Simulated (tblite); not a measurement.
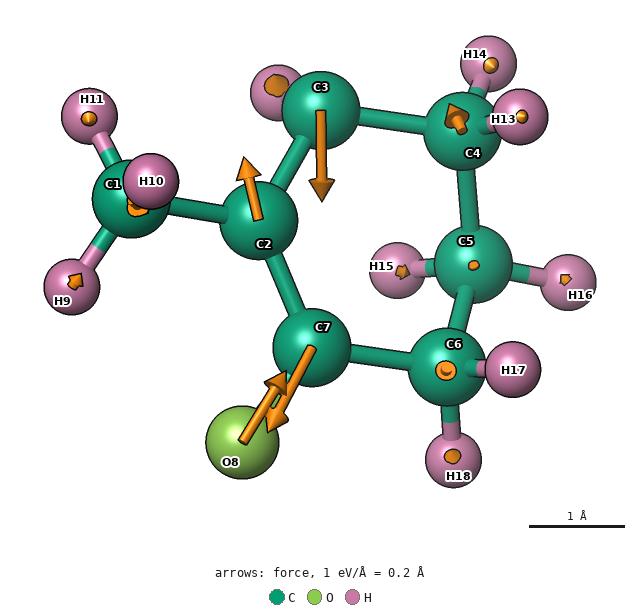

Starting geometry of C7H10O (charge +1, multiplicity 2) with the computed forces as orange arrows. A ball-and-stick model, seen at a tilt.

Level of theory: GFN2-xTB geometry optimisation, gas phase in tblite 0.8.0. 

> What follows when this structure is relaxed?

It isn't relaxed: the largest force vector, on a C atom, is 5.65 eV/Å. The final displacements have little in common with the starting forces (cosine between the two patterns 0.21). The largest move after the best rigid fit is that of an H atom, 1.10 Å. By element the largest moves are H 1.10 Å, O 0.52 Å, C 0.36 Å. Among the contacts that change: C–C 1.474 → 1.345 Å, C–O 1.281 → 1.185 Å, C–C 1.450 → 1.499 Å, C–C 1.524 → 1.480 Å. Bond angles that change, for instance: C–C–C 112.5° → 125.3°, C–C–H 106.5° → 116.1°, C–C–C 117.8° → 127.1°. After 99 geometry steps the energy has fallen by 1.961 eV.

Timing: the GFN2-xTB geometry optimisation behind this (18 atoms in its input) took 0.94 s on one thread of Arm Neoverse N1, with a peak memory of 0.18 GiB. The host was shared with other jobs.
